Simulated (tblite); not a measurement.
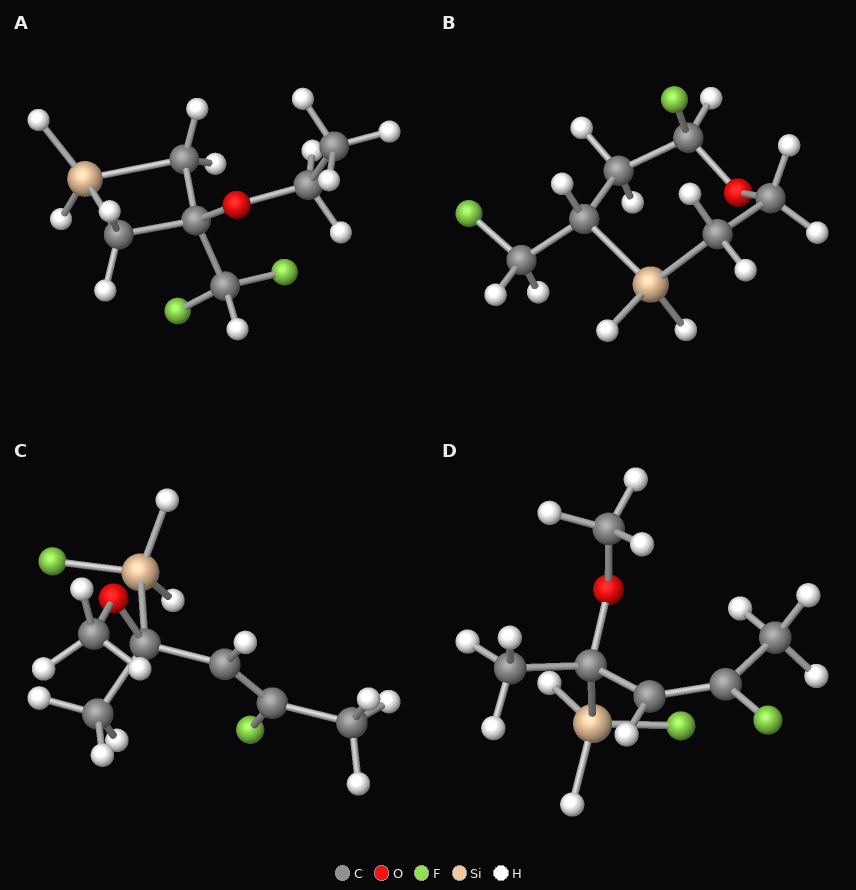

Figure made from data computed with tblite.

**Match each picture to its SMILES.**
(1) CO[C@](C)(/C=C(/C)F)[SiH2]F
(2) CCOC1(C(F)F)C[SiH2]C1
(3) FC[C@@H]1C[C@@H](F)OCC[SiH2]1
(4) CO[C@](C)(/C=C(\C)F)[SiH2]F

A is (2), B is (3), C is (1), D is (4).

Cost: 4 timed runs behind this (inputs of 22 atoms) needed 3.4 to 3.7 s of wall time each, on one thread of Intel Xeon at 2.5 GHz. The hosts were shared with other jobs, which can slow a run.
